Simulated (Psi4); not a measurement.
**Property calculation, with input and output: AlH5S**

- system: AlH5S, SMILES [AlH3-][SH2+]
- method: PBE0/def2-TZVPP, RKS, dispersion D4 (Psi4 1.11)

The geometry was optimised with PBE0/def2-TZVP.

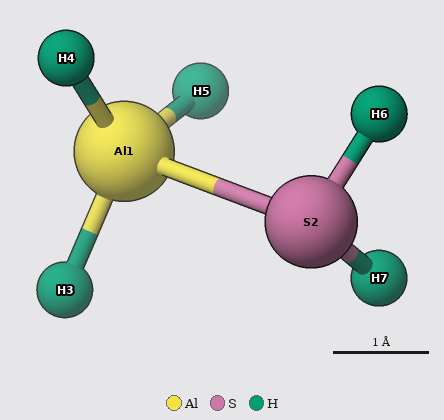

Figure 1. The input geometry (ball-and-stick view, seen at a tilt; atoms are numbered from 1 in the order of the input). Sticks mark near contacts.

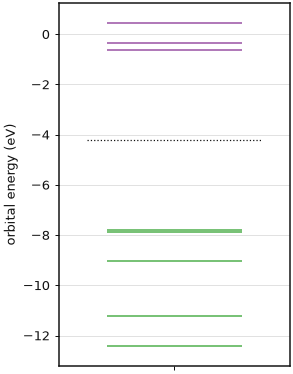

Figure 2. Orbital energies near the frontier; the dotted line parts filled from empty levels, and levels within 0.02 eV of each other stand side by side. Highest filled −7.81 eV, lowest empty −0.64 eV, 7.17 eV apart.

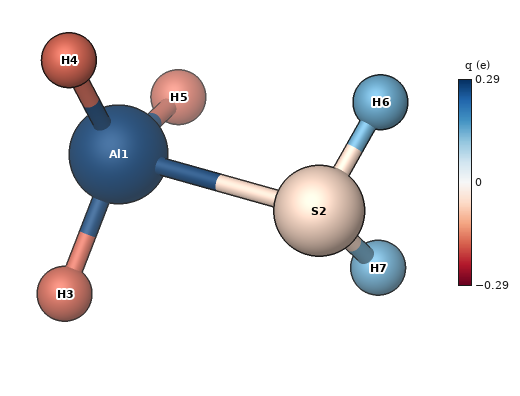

Figure 3. Mulliken charges, as the colour of each atom (ball-and-stick view, seen at a tilt; atoms are numbered from 1 in the order of the input). By element: Al +0.28, S −0.06 and H −0.17 to +0.15 e.

These pictures come from the run below.

**The input (alh5s.in)**
```
memory 3300 MB

molecule m {
  Al
  S 1 R2
  H 1 R3 2 A3
  H 1 R4 3 A4 2 D4
  H 1 R5 3 A5 4 D5
  H 2 R6 1 A6 3 D6
  H 2 R7 6 A7 1 D7

  R2 = 2.534595
  R3 = 1.595345
  A3 = 95.57154
  R4 = 1.595556
  A4 = 119.11656
  D4 = -99.31557
  R5 = 1.59675
  A5 = 118.58033
  D5 = -157.54208
  R6 = 1.344131
  A6 = 97.74617
  D6 = 167.05531
  R7 = 1.344156
  A7 = 92.82293
  D7 = 98.40461
  symmetry c1
}

set globals {
  scf_type df
  dft_radial_points 99
  dft_spherical_points 590
}

e_tot, wfn = energy('pbe0-d4/def2-TZVPP', return_wfn=True)
oeprop(wfn, 'DIPOLE', 'MULLIKEN_CHARGES', 'LOWDIN_CHARGES', 'WIBERG_LOWDIN_INDICES')
print_variables()
```

Command:
```bash
psi4 -n 2 alh5s.in alh5s.out
```

**The program's output**
```
Psi4 1.11 release

   => Loading Basis Set <=

    Name: DEF2-TZVPP
    Role: ORBITAL
    Keyword: BASIS

   => PBE0-D4(BJ,EEQ)ATM: Empirical Dispersion <=

        a1 =       0.400856
        a2 =       5.029288
       alp =      16.000000
        s6 =       1.000000
        s8 =       1.200655
        s9 =       1.000000
        ga =       3.000000
        gc =       2.000000
        wf =       6.000000

         ---------------------------------------------------------
                                   SCF
                              RKS Reference
                        2 Threads,   3147 MiB Core
         ---------------------------------------------------------

  ==> Geometry <==

    Molecular point group: c1
    Full point group: C1

    Geometry (in Angstrom), charge = 0, multiplicity = 1:

       Center              X                  Y                   Z               Mass
    ------------   -----------------  -----------------  -----------------  -----------------
         AL           0.024600017462     0.014313187533    -1.343326660610    26.981538530000
         S            0.024600017462     0.014313187533     1.191268339390    31.972071174400
         H            0.024600017462     1.602121376762    -1.498216373764     1.007825032230
         H            1.400144741793    -0.780304111968    -1.492521190788     1.007825032230
         H           -1.340855923019    -0.776901336922    -1.586473146085     1.007825032230
         H           -0.273751679929    -1.283705480256     1.372436625514     1.007825032230
         H           -1.249136766137     0.401527086737     1.376782098195     1.007825032230

  Running in c1 symmetry.

  Rotational constants: A =      1.52433  B =      0.15283  C =      0.15229 [cm^-1]
  Rotational constants: A =  45698.27658  B =   4581.62214  C =   4565.50569 [MHz]
  Nuclear repulsion =   83.334732574247880

  Charge       = 0
  Multiplicity = 1
  Electrons    = 34
  Nalpha       = 17
  Nbeta        = 17

  ==> Algorithm <==

  SCF Algorithm Type is DF.
  DIIS enabled.
  MOM disabled.
  Fractional occupation disabled.
  Guess Type is SAD.
  Energy threshold   = 1.00e-06
  Density threshold  = 1.00e-06
  Integral threshold = 1.00e-12

  ==> Primary Basis <==

  Basis Set: DEF2-TZVPP
    Blend: DEF2-TZVPP
    Number of shells: 58
    Number of basis functions: 154
    Number of Cartesian functions: 171
    Spherical Harmonics?: true
    Max angular momentum: 3

  ==> DFT Potential <==

   => LibXC <=

    Version 7.1.2

   => Composite Functional: PBE0-D4BJEEQATM <=

    PBE0-d4bjeeqatm Hyb-GGA Exchange-Correlation Functional

    Deriv               =              1
    GGA                 =           TRUE
    Meta                =          FALSE

    Exchange Hybrid     =           TRUE
    MP2 Hybrid          =          FALSE

   => Exchange Functionals <=

    0.7500   Perdew, Burke & Ernzerhof

   => Exact (HF) Exchange <=

    0.2500               HF

   => Correlation Functionals <=

    1.0000   Perdew, Burke & Ernzerhof

   => LibXC Density Thresholds  <==

    XC_HYB_GGA_XC_PBEH:  1.00E-15

   => Molecular Quadrature <=

    Radial Scheme          =       TREUTLER
    Pruning Scheme         =           NONE
    Nuclear Scheme         =       TREUTLER

    Blocking Scheme        =         OCTREE
    BS radius alpha        =              1
    Pruning alpha          =              1
    Radial Points          =             99
    Spherical Points       =            590
    Total Points           =         390613
    Total Blocks           =           2790
    Max Points             =            256
    Max Functions          =            153
    Weights Tolerance      =       1.00E-15

   => Loading Basis Set <=

    Name: (DEF2-TZVPP AUX)
    Role: JKFIT
    Keyword: DF_BASIS_SCF

  ==> Integral Setup <==

  DFHelper Memory: AOs need 0.065 GiB; user supplied 1.075 GiB.
  SCF_SUBTYPE=INCORE selected. In-core MEM_DF algorithm will be used.
  Using in-core AOs.

  ==> MemDFJK: Density-Fitted J/K Matrices <==

    J tasked:                   Yes
    K tasked:                   Yes
    wK tasked:                   No
    Memory [MiB]:              1100
    Algorithm:                 Core
    Schwarz Cutoff:           1E-12
    Mask sparsity (%):       3.7949
    Fitting Condition:        1E-10

   => Auxiliary Basis Set <=

  Basis Set: (DEF2-TZVPP AUX)
    Blend: DEF2-UNIVERSAL-JKFIT
    Number of shells: 106
    Number of basis functions: 346
    Number of Cartesian functions: 410
    Spherical Harmonics?: true
    Max angular momentum: 4

  Cached 100.0% of DFT collocation blocks in 1.230 [GiB].

  Minimum eigenvalue in the overlap matrix is 3.2427881928E-03.
  Reciprocal condition number of the overlap matrix is 6.0997023733E-04.
    Using symmetric orthogonalization.

  ==> Pre-Iterations <==

  SCF Guess: Superposition of Atomic Densities via on-the-fly atomic UHF (no occupation information).

   -------------------------
    Irrep   Nso     Nmo
   -------------------------
     A        154     154
   -------------------------
    Total     154     154
   -------------------------

  ==> Iterations <==

                           Total Energy        Delta E     RMS |[F,P]|

   @DF-RKS iter SAD:  -642.94639984229627   -6.42946e+02   0.00000e+00
   @DF-RKS iter   1:  -643.30376982462928   -3.57370e-01   2.71256e-03 ADIIS/DIIS
   @DF-RKS iter   2:  -643.34367724189553   -3.99074e-02   1.70761e-03 ADIIS/DIIS
   @DF-RKS iter   3:  -643.36731421762011   -2.36370e-02   2.74803e-04 ADIIS/DIIS
   @DF-RKS iter   4:  -643.36826876921975   -9.54552e-04   4.32712e-05 DIIS
   @DF-RKS iter   5:  -643.36828628837713   -1.75192e-05   1.07377e-05 DIIS
   @DF-RKS iter   6:  -643.36828728985404   -1.00148e-06   2.64402e-06 DIIS
   @DF-RKS iter   7:  -643.36828737264784   -8.27938e-08   3.74619e-07 DIIS
  Energy and wave function converged.

  ==> Post-Iterations <==

   Electrons on quadrature grid:
      Ntotal   =   34.0000006415 ; deviation = 6.415e-07

    Orbital Energies [Eh]
    ---------------------

    Doubly Occupied:

       1A    -89.091185     2A    -56.109917     3A     -8.071574
       4A     -6.007494     5A     -6.004777     6A     -6.000403
       7A     -4.142487     8A     -2.676255     9A     -2.669802
      10A     -2.669771    11A     -0.824431    12A     -0.511290
      13A     -0.456029    14A     -0.411759    15A     -0.332391
      16A     -0.289345    17A     -0.287026

    Virtual:

      18A     -0.023349    19A     -0.013272    20A      0.015955
      21A      0.060448    22A      0.064707    23A      0.083898
      24A      0.136473    25A      0.146040    26A      0.160048
      27A      0.162869    28A      0.174176    29A      0.200778
      30A      0.206864    31A      0.214115    32A      0.238252
      33A      0.305007    34A      0.316527    35A      0.324460
      36A      0.340907    37A      0.348700    38A      0.373971
      39A      0.385283    40A      0.407392    41A      0.456593
      42A      0.518306    43A      0.522881    44A      0.556448
      45A      0.601208    46A      0.620532    47A      0.681228
      48A      0.685122    49A      0.704662    50A      0.726659
      51A      0.736230    52A      0.799852    53A      0.807904
      54A      0.813282    55A      0.817336    56A      0.836482
      57A      0.861092    58A      0.884027    59A      0.954398
      60A      0.967067    61A      0.996215    62A      1.018051
      63A      1.042796    64A      1.057945    65A      1.135902
      66A      1.156184    67A      1.177446    68A      1.225188
      69A      1.241815    70A      1.374667    71A      1.401332
      72A      1.434356    73A      1.502585    74A      1.505636
      75A      1.544591    76A      1.584506    77A      1.601426
      78A      1.626938    79A      1.641909    80A      1.788046
      81A      1.816266    82A      1.820371    83A      1.829643
      84A      1.875513    85A      1.883277    86A      1.899736
      87A      2.013226    88A      2.013733    89A      2.252708
      90A      2.400160    91A      2.476493    92A      2.565522
      93A      2.566012    94A      2.659149    95A      2.742705
      96A      2.762707    97A      3.092569    98A      3.097984
      99A      3.149036   100A      3.191159   101A      3.205603
     102A      3.220939   103A      3.252841   104A      3.255600
     105A      3.342421   106A      3.356084   107A      3.366963
     108A      3.383144   109A      3.396425   110A      3.396795
     111A      3.424337   112A      3.532966   113A      3.564685
     114A      3.575644   115A      3.586476   116A      3.594083
     117A      3.613430   118A      3.624636   119A      3.652037
     120A      3.668771   121A      3.709886   122A      3.807222
     123A      3.913003   124A      3.917347   125A      3.923287
     126A      3.937875   127A      3.974401   128A      4.005607
     129A      4.036244   130A      4.059891   131A      4.064168
     132A      4.155827   133A      4.185457   134A      4.186170
     135A      4.242463   136A      4.246368   137A      4.396695
     138A      4.470793   139A      4.572128   140A      4.575966
     141A      4.686455   142A      6.798213   143A      6.799826
     144A      6.817254   145A      6.997420   146A      7.595326
     147A      8.520037   148A      8.943259   149A      9.185229
     150A      9.271995   151A      9.537256   152A      9.559051
     153A      9.561604   154A     20.701180

    Final Occupation by Irrep:
              A
    DOCC [    17 ]
    NA   [    17 ]
    NB   [    17 ]

  @DF-RKS Final Energy:  -643.36828737264784

   => Energetics <=

    Nuclear Repulsion Energy =             83.3347325742478802
    One-Electron Energy =               -1055.7342126697196818
    Two-Electron Energy =                 363.7135015496092478
    DFT Exchange-Correlation Energy =     -34.6790169730039253
    Empirical Dispersion Energy =          -0.0032918537812678
    VV10 Nonlocal Energy =                  0.0000000000000000
    Total Energy =                       -643.3682873726478419

Computation Completed

Properties will be evaluated at   0.000000,   0.000000,   0.000000 [a0]

Properties computed using the SCF density matrix

 Multipole Moments:

 ------------------------------------------------------------------------------------
     Multipole            Electronic (a.u.)      Nuclear  (a.u.)        Total (a.u.)
 ------------------------------------------------------------------------------------

 L = 1.  Multiply by 2.5417464519 to convert [e a0] to [Debye]
 Dipole X            :          0.9627205           -1.3711836           -0.4084631
 Dipole Y            :          0.5637562           -0.7978046           -0.2340484
 Dipole Z            :          1.8239002           -0.4364231            1.3874772
 Magnitude           :                                                    1.4651668

 ------------------------------------------------------------------------------------

	total time  =         27 seconds =       0.45 minutes

Properties will be evaluated at   0.000000,   0.000000,   0.000000 [a0]
OEProp: No title given, name of density matrix used for the following properties is 'SCF density'

 Multipole Moments:

 ------------------------------------------------------------------------------------
     Multipole            Electronic (a.u.)      Nuclear  (a.u.)        Total (a.u.)
 ------------------------------------------------------------------------------------

 L = 1.  Multiply by 2.5417464519 to convert [e a0] to [Debye]
 Dipole X            :          0.9627205           -1.3711836           -0.4084631
 Dipole Y            :          0.5637562           -0.7978046           -0.2340484
 Dipole Z            :          1.8239002           -0.4364231            1.3874772
 Magnitude           :                                                    1.4651668

 ------------------------------------------------------------------------------------
  Mulliken Charges: (a.u.)
   Center  Symbol    Alpha    Beta     Spin     Total
       1    AL     6.36182  6.36182  0.00000  0.27637
       2     S     8.02770  8.02770  0.00000 -0.05539
       3     H     0.58549  0.58549  0.00000 -0.17098
       4     H     0.58553  0.58553  0.00000 -0.17106
       5     H     0.58571  0.58571  0.00000 -0.17142
       6     H     0.42683  0.42683  0.00000  0.14635
       7     H     0.42693  0.42693  0.00000  0.14613

   Total alpha = 17.00000, Total beta = 17.00000, Total charge =  0.00000

  Lowdin Charges: (a.u.)
   Center  Symbol    Alpha    Beta     Spin     Total
       1    AL     6.49999  6.49999  0.00000  0.00002
       2     S     7.64996  7.64996  0.00000  0.70008
       3     H     0.58352  0.58352  0.00000 -0.16704
       4     H     0.58347  0.58347  0.00000 -0.16694
       5     H     0.58560  0.58560  0.00000 -0.17120
       6     H     0.54867  0.54867  0.00000 -0.09734
       7     H     0.54879  0.54879  0.00000 -0.09758

  Total alpha = 17.00000, Total beta = 17.00000, Total charge =  0.00000

  Wiberg Bond Indices using Orthogonal Lowdin Orbitals:

  Irrep: 1 Size: 7 x 7

                 1                   2                   3                   4                   5

    1     0.00000000000000     0.83403783087828     0.96937539825235     0.96907762834883     0.97245391978499
    2     0.83403783087828     0.00000000000000     0.03266105918224     0.03293928918442     0.02995469662100
    3     0.96937539825235     0.03266105918224     0.00000000000000     0.02307326695867     0.02392878264123
    4     0.96907762834883     0.03293928918442     0.02307326695867     0.00000000000000     0.02397823234435
    5     0.97245391978499     0.02995469662100     0.02392878264123     0.02397823234435     0.00000000000000
    6     0.07600362246900     1.17051105069298     0.00483733456564     0.00177780890839     0.00246472724235
    7     0.07570587652386     1.17078311129984     0.00174991235160     0.00489018984218     0.00244723182681

                 6                   7

    1     0.07600362246900     0.07570587652386
    2     1.17051105069298     1.17078311129984
    3     0.00483733456564     0.00174991235160
    4     0.00177780890839     0.00489018984218
    5     0.00246472724235     0.00244723182681
    6     0.00000000000000     0.08748632898243
    7     0.08748632898243     0.00000000000000

  Atomic Valences:

 #  #
 Irrep: 1
      1:    3.896654276257308
      2:    3.270887037858750
      3:    1.055625753951715
      4:    1.055736415586825
      5:    1.055227590460720
      6:    1.343080872860790
      7:    1.343062650826723

  Variable Map:
  ----------------------------------------------------------------------------
  "CURRENT ENERGY"                                  =>    -643.368287372648
  "CURRENT REFERENCE ENERGY"                        =>    -643.368287372648
  "DD SOLVATION ENERGY"                             =>       0.000000000000
  "DFT FUNCTIONAL TOTAL ENERGY"                     =>    -643.364995518867
  "DFT TOTAL ENERGY"                                =>    -643.368287372648
  "DFT VV10 ENERGY"                                 =>       0.000000000000
  "DFT XC ENERGY"                                   =>     -34.679016973004
  "DISPERSION CORRECTION ENERGY"                    =>      -0.003291853781
  "GRID ELECTRONS ALPHA"                            =>      17.000000320770
  "GRID ELECTRONS BETA"                             =>      17.000000320770
  "GRID ELECTRONS TOTAL"                            =>      34.000000641540
  "NUCLEAR REPULSION ENERGY"                        =>      83.334732574248
  "ONE-ELECTRON ENERGY"                             =>   -1055.734212669720
  "PBE0-D4(BJ,EEQ)ATM DISPERSION CORRECTION ENERGY" =>      -0.003291853781
  "PCM POLARIZATION ENERGY"                         =>       0.000000000000
  "PE ENERGY"                                       =>       0.000000000000
  "SCF ITERATION ENERGY"                            =>    -643.368287372648
  "SCF ITERATIONS"                                  =>       7.000000000000
  "SCF TOTAL ENERGY"                                =>    -643.368287372648
  "TWO-ELECTRON ENERGY"                             =>     363.713501549609
  "XC GRID RADIAL POINTS"                           =>      99.000000000000
  "XC GRID SPHERICAL POINTS"                        =>     590.000000000000
  "XC GRID TOTAL POINTS"                            =>  390613.000000000000

  Array Variable Map:
  ----------------------------------------------------------------------------
  "CURRENT DIPOLE"                                  =>      -0.408463131338 ... 1.387477173664 1 by 3
  "DIPOLE"                                          =>      -0.408463131338 ... 1.387477173664 1 by 3
  "SCF DIPOLE"                                      =>      -0.408463131338 ... 1.387477173664 1 by 3
  "SCF TOTAL ENERGIES"                              =>    -642.946399842296 ... -643.368287372648 1 by 8

    Psi4 run time: 0:00:27.18
```

**Results in brief**

```json
{"quantity": "outcome", "value": "converged"}
{"quantity": "total energy", "value": "−643.368287 hartree"}
{"quantity": "dispersion energy", "value": "−0.003292 hartree"}
{"quantity": "basis functions", "value": "154"}
{"quantity": "HOMO", "value": "−7.81 eV"}
{"quantity": "LUMO", "value": "−0.64 eV"}
{"quantity": "dipole moment", "value": "3.72 D"}
{"quantity": "hardware", "value": "2 threads of Intel Xeon @ 2.50GHz (Skylake/Cascade Lake), 189 GiB of memory available, shared host"}
{"quantity": "wall time", "value": "30 s (CPU time 60 s)"}
{"quantity": "peak memory", "value": "1.6 GiB"}
```
